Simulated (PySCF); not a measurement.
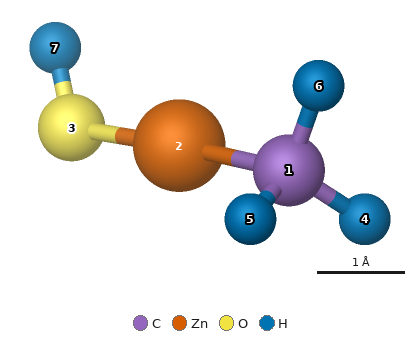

*The starting structure (ball-and-stick view, seen at a tilt; atoms are numbered from 1 in the order of the input). Sticks mark near contacts.*

Geometry relaxation, with input and output: CH$_{4}$OZn (part 1 of 2)

CH$_{4}$OZn, SMILES [CH3][Zn][OH], computed with PBE0/def2-TZVP, RKS, dispersion D4 (PySCF 2.14.0).

The atoms were displaced at random from an optimised geometry. Figures and captions count atoms from 1; the log counts them from 0 in places.

## The input (calc.py)
```python
# [CH3][Zn][OH]
from pyscf import gto, dft
from pyscf.geomopt.geometric_solver import kernel as optimise

system = gto.M(
    atom='input.xyz',
    basis='def2-tzvp',
    max_memory=1860,
    spin=0,
    verbose=3,
    charge=0,
)

myscf = dft.RKS(system, xc='pbe0')
myscf = myscf.density_fit(auxbasis='def2-universal-jkfit')
myscf.max_cycle = 100
myscf.grids.level = 4
myscf.conv_tol = 1e-09
myscf.disp = 'd4'
converged, mol_eq = optimise(myscf, maxsteps=100)
print('converged:', converged)
print(mol_eq.tostring())

myscf.reset(mol_eq)
system = mol_eq
myscf.kernel()
etot = myscf.e_tot
print(f'total energy: {etot:.8f} hartree')
```

## File input.xyz
```
7
CH4OZn
C     -0.990203     0.697702    -0.359820
Zn     0.574280    -0.450764     0.002340
O      2.074167    -1.434837     0.270768
H     -1.773947     0.033363    -0.839798
H     -0.729039     1.466433    -1.015758
H     -1.389898     1.149077     0.592949
H      2.344321    -1.570316     1.208136
```

Machine: 1 thread of Intel Xeon @ 2.70GHz, 189 GiB of memory available, shared host.

Launch command:
```bash
OMP_NUM_THREADS=1 python calc.py
```

## The program's output
```
#|     Arguments passed to driver run_optimizer():      |#
customengine              <pyscf.geomopt.geometric_solver.PySCFEngine object>
maxiter                   100
----------------------------------------------------------
Custom engine selected.
Bonds will be generated from interatomic distances less than 1.20 times sum of covalent radii
21 internal coordinates being used (instead of 21 Cartesians)
Internal coordinate system (atoms numbered from 1):
Distance 1-2
Distance 1-4
Distance 1-5
Distance 1-6
Distance 2-3
Distance 3-7
Angle 2-1-4
Angle 2-1-5
Angle 2-1-6
Angle 4-1-5
Angle 4-1-6
Angle 5-1-6
Angle 2-3-7
LinearAngleX 1-2-3
LinearAngleY 1-2-3
Dihedral 4-1-3-7
Dihedral 5-1-3-7
Dihedral 6-1-3-7
Translation-X 1-7
Translation-Y 1-7
Translation-Z 1-7
Rotation-A 1-7
Rotation-B 1-7
Rotation-C 1-7
<class 'geometric.internal.Distance'> : 6
<class 'geometric.internal.Angle'> : 7
<class 'geometric.internal.LinearAngle'> : 2
<class 'geometric.internal.Dihedral'> : 3
<class 'geometric.internal.TranslationX'> : 1
<class 'geometric.internal.TranslationY'> : 1
<class 'geometric.internal.TranslationZ'> : 1
<class 'geometric.internal.RotationA'> : 1
<class 'geometric.internal.RotationB'> : 1
<class 'geometric.internal.RotationC'> : 1
> ===== Optimization Info: ====
> Job type: Energy minimization
> Maximum number of optimization cycles: 100
> Initial / maximum trust radius (Angstrom): 0.100 / 0.300
> Convergence Criteria:
> Will converge when all 5 criteria are reached:
>  |Delta-E| < 1.00e-06
>  RMS-Grad  < 3.00e-04
>  Max-Grad  < 4.50e-04
>  RMS-Disp  < 1.20e-03
>  Max-Disp  < 1.80e-03
> === End Optimization Info ===

Geometry optimization cycle 1
Cartesian coordinates (Angstrom)
 Atom        New coordinates             dX        dY        dZ
   C  -0.990203   0.697702  -0.359820    0.000000  0.000000  0.000000
  Zn   0.574280  -0.450764   0.002340    0.000000  0.000000  0.000000
   O   2.074167  -1.434837   0.270768    0.000000  0.000000  0.000000
   H  -1.773947   0.033363  -0.839798    0.000000 -0.000000  0.000000
   H  -0.729039   1.466433  -1.015758    0.000000  0.000000  0.000000
   H  -1.389898   1.149077   0.592949    0.000000  0.000000  0.000000
   H   2.344321  -1.570316   1.208136    0.000000  0.000000  0.000000

WARN: Mole.unit (angstrom) is changed to Bohr

converged SCF energy = -1894.81373191709
--------------- DFRKS_Scanner gradients ---------------
         x                y                z
0 C     0.0192542164     0.0411621525    -0.0297328295
1 Zn    -0.0019802623    -0.0038422690    -0.0032041126
2 O     0.0029460271    -0.0016483583    -0.0202467740
3 H    -0.0139877232    -0.0173000129    -0.0116046168
4 H    -0.0079431647    -0.0252866847     0.0227009587
5 H    -0.0064264160     0.0110105209     0.0183754813
6 H     0.0081255790    -0.0040869605     0.0237164304
----------------------------------------------
cycle 1: E = -1894.81373192  dE = -1894.81  norm(grad) = 0.0799513
Step    0 : Gradient = 3.022e-02/5.431e-02 (rms/max) Energy = -1894.8137319171
Hessian Eigenvalues: 2.30000e-02 4.99997e-02 5.00000e-02 ... 3.08149e-01 4.07554e-01 5.04478e-01

Geometry optimization cycle 2
Cartesian coordinates (Angstrom)
 Atom        New coordinates             dX        dY        dZ
   C  -0.973107   0.669425  -0.349737    0.017096 -0.028277  0.010083
  Zn   0.568718  -0.436149   0.015482   -0.005562  0.014615  0.013142
   O   2.041737  -1.415368   0.268926   -0.032430  0.019469 -0.001842
   H  -1.747119   0.047453  -0.801022    0.026828  0.014090  0.038776
   H  -0.713563   1.475644  -1.034309    0.015476  0.009211 -0.018551
   H  -1.362832   1.092436   0.575396    0.027066 -0.056641 -0.017553
   H   2.296717  -1.543405   1.183745   -0.047604  0.026911 -0.024391
converged SCF energy = -1894.81905305875
--------------- DFRKS_Scanner gradients ---------------
         x                y                z
0 C    -0.0035754421     0.0064726435    -0.0007185695
1 Zn    -0.0009995688    -0.0026311785    -0.0005437627
2 O     0.0025933981    -0.0008196994     0.0003068599
3 H     0.0016434871    -0.0013398265     0.0009285053
4 H     0.0003161852    -0.0010012024     0.0006355341
5 H     0.0004554027    -0.0011151715    -0.0006809139
6 H    -0.0004441409     0.0004348758     0.0000712519
----------------------------------------------
cycle 2: E = -1894.81905306  dE = -0.00532114  norm(grad) = 0.0089485
Step    1 : Displace = 4.467e-02/6.496e-02 (rms/max) Trust = 1.000e-01 (=) Grad = 3.382e-03/7.429e-03 (rms/max) E (change) = -1894.8190530588 (-5.321e-03) Quality = 1.053
Hessian Eigenvalues: 2.29975e-02 4.99987e-02 5.00000e-02 ... 3.21501e-01 4.08006e-01 5.08993e-01

Geometry optimization cycle 3
Cartesian coordinates (Angstrom)
 Atom        New coordinates             dX        dY        dZ
   C  -0.969463   0.660662  -0.348809    0.003643 -0.008763  0.000928
  Zn   0.571860  -0.426640   0.020993    0.003143  0.009509  0.005511
   O   2.035755  -1.411624   0.269000   -0.005982  0.003744  0.000073
   H  -1.752362   0.052078  -0.804159   -0.005243  0.004625 -0.003137
   H  -0.711396   1.470737  -1.033294    0.002166 -0.004907  0.001015
   H  -1.359967   1.090799   0.574184    0.002865 -0.001637 -0.001213
   H   2.296969  -1.546024   1.180645    0.000253 -0.002619 -0.003100
converged SCF energy = -1894.81922284301
--------------- DFRKS_Scanner gradients ---------------
         x                y                z
0 C    -0.0012177142     0.0022837179     0.0003328452
1 Zn    -0.0006881916    -0.0012479759    -0.0002419581
2 O     0.0009621644    -0.0000999113     0.0002181042
3 H     0.0007862864    -0.0005585382     0.0003952327
4 H     0.0003444093    -0.0001242506    -0.0001739489
5 H     0.0003446916    -0.0006960602    -0.0002886611
6 H    -0.0005410262     0.0004406399    -0.0002476566
----------------------------------------------
cycle 3: E = -1894.81922284  dE = -0.000169784  norm(grad) = 0.00351674
Step    2 : Displace = 7.448e-03/1.143e-02 (rms/max) Trust = 1.414e-01 (+) Grad = 1.329e-03/2.609e-03 (rms/max) E (change) = -1894.8192228430 (-1.698e-04) Quality = 1.390
Hessian Eigenvalues: 2.29305e-02 4.99659e-02 5.00000e-02 ... 3.14565e-01 4.11872e-01 5.09089e-01

Geometry optimization cycle 4
Cartesian coordinates (Angstrom)
 Atom        New coordinates             dX        dY        dZ
   C  -0.968740   0.655456  -0.348827    0.000723 -0.005206 -0.000018
  Zn   0.576967  -0.417234   0.028058    0.005107  0.009406  0.007065
   O   2.033655  -1.411168   0.271013   -0.002100  0.000456  0.002013
   H  -1.757705   0.056162  -0.807454   -0.005344  0.004084 -0.003295
   H  -0.713354   1.468091  -1.032584   -0.001958 -0.002646  0.000711
   H  -1.362846   1.093770   0.570413   -0.002878  0.002971 -0.003771
   H   2.304682  -1.554817   1.178677    0.007713 -0.008793 -0.001967
converged SCF energy = -1894.8192743401
--------------- DFRKS_Scanner gradients ---------------
         x                y                z
0 C     0.0002965819    -0.0003052657     0.0003542650
1 Zn    -0.0002645679    -0.0001464035    -0.0000894307
2 O     0.0001543041     0.0000574576    -0.0002255697
3 H    -0.0000848302     0.0001108580    -0.0000639376
4 H     0.0000343872     0.0001496672    -0.0002005542
5 H     0.0000365580    -0.0000356392     0.0000370833
6 H    -0.0001804642     0.0001649934     0.0001767367
----------------------------------------------
cycle 4: E = -1894.81927434  dE = -5.14971e-05  norm(grad) = 0.000816369
Step    3 : Displace = 7.924e-03/1.267e-02 (rms/max) Trust = 2.000e-01 (+) Grad = 3.086e-04/5.538e-04 (rms/max) E (change) = -1894.8192743401 (-5.150e-05) Quality = 1.106
Hessian Eigenvalues: 2.28547e-02 4.99115e-02 5.00000e-02 ... 3.16688e-01 4.10819e-01 5.10495e-01

Geometry optimization cycle 5
Cartesian coordinates (Angstrom)
 Atom        New coordinates             dX        dY        dZ
   C  -0.969119   0.655928  -0.348865   -0.000379  0.000472 -0.000038
  Zn   0.578374  -0.414042   0.030969    0.001406  0.003192  0.002910
   O   2.032996  -1.411553   0.271969   -0.000659 -0.000385  0.000956
   H  -1.756934   0.055175  -0.807533    0.000771 -0.000987 -0.000079
   H  -0.714455   1.468247  -1.032957   -0.001101  0.000156 -0.000373
   H  -1.365284   1.095674   0.568933   -0.002438  0.001903 -0.001480
   H   2.307855  -1.558795   1.177773    0.003173 -0.003978 -0.000905
converged SCF energy = -1894.81927917429
--------------- DFRKS_Scanner gradients ---------------
         x                y                z
0 C     0.0002366054    -0.0003793161     0.0001379013
1 Zn    -0.0001401241    -0.0000099287    -0.0000789974
2 O     0.0001410737    -0.0000100885    -0.0000937965
3 H    -0.0001269571     0.0001619505    -0.0000540645
4 H    -0.0000186254     0.0000873557    -0.0000579973
5 H    -0.0000090192     0.0000591853     0.0000358223
6 H    -0.0000908245     0.0000860511     0.0000978599
----------------------------------------------
cycle 5: E = -1894.81927917  dE = -4.83419e-06  norm(grad) = 0.000600303
Step    4 : Displace = 3.014e-03/5.205e-03 (rms/max) Trust = 2.828e-01 (+) Grad = 2.269e-04/4.678e-04 (rms/max) E (change) = -1894.8192791743 (-4.834e-06) Quality = 1.496
Hessian Eigenvalues: 2.24940e-02 4.86697e-02 4.99997e-02 ... 3.15894e-01 4.10213e-01 5.09811e-01

Geometry optimization cycle 6
Cartesian coordinates (Angstrom)
 Atom        New coordinates             dX        dY        dZ
   C  -0.969409   0.657641  -0.348615   -0.000290  0.001713  0.000250
  Zn   0.579863  -0.409439   0.035390    0.001489  0.004602  0.004422
   O   2.031429  -1.411871   0.273175   -0.001567 -0.000318  0.001206
   H  -1.753759   0.052142  -0.806931    0.003175 -0.003033  0.000603
   H  -0.715722   1.468788  -1.034021   -0.001267  0.000541 -0.001065
   H  -1.368824   1.098266   0.567289   -0.003540  0.002592 -0.001643
   H   2.311416  -1.564011   1.176430    0.003561 -0.005216 -0.001343
converged SCF energy = -1894.81928270641
--------------- DFRKS_Scanner gradients ---------------
         x                y                z
0 C     0.0000253934    -0.0001820649    -0.0000895673
1 Zn     0.0000014295     0.0000485237    -0.0000585210
2 O     0.0000527246    -0.0000279815     0.0000433433
3 H    -0.0000700396     0.0000894800    -0.0000012891
4 H    -0.0000165868     0.0000019963     0.0000708190
5 H    -0.0000159817     0.0000727711     0.0000196984
6 H     0.0000149993    -0.0000080431    -0.0000002811
```

Run time: the PySCF run behind this (7 atoms in its input) needed 3 min (wall time) on one thread of Intel Xeon at 2.7 GHz. The machine was shared with other jobs.
